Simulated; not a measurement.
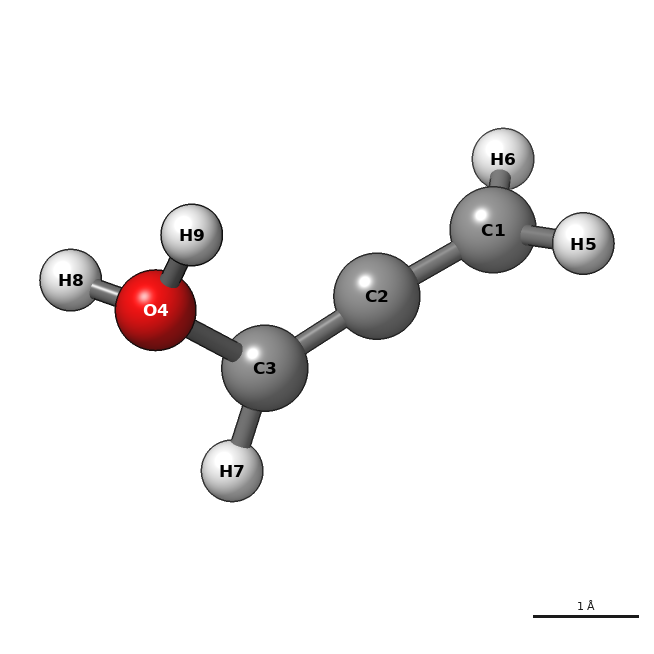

Numbered structure. The species has charge +1 and is a spin singlet. The geometry was computed by an optimisation with PBE0-D4/def2-TZVP. No frequency run is at hand to confirm it as a minimum.

What are the angles C2–C1–H5, C2–C1–H6, C1–C2–C3, C2–C3–O4, C2–C3–H7, O4–C3–H7, C3–O4–H8, C3–O4–H9?

| angle | degrees |
| --- | --- |
| C2–C1–H5 | 120.9 |
| C2–C1–H6 | 121.0 |
| C1–C2–C3 | 176.9 |
| C2–C3–O4 | 118.4 |
| C2–C3–H7 | 132.7 |
| O4–C3–H7 | 108.7 |
| C3–O4–H8 | 113.5 |
| C3–O4–H9 | 112.4 |

Run time: the PBE0-D4/def2-TZVP run behind this (9 atoms in its input) took 23 s on 2 threads of Arm Neoverse V2. The host was shared, and the program was a development build.
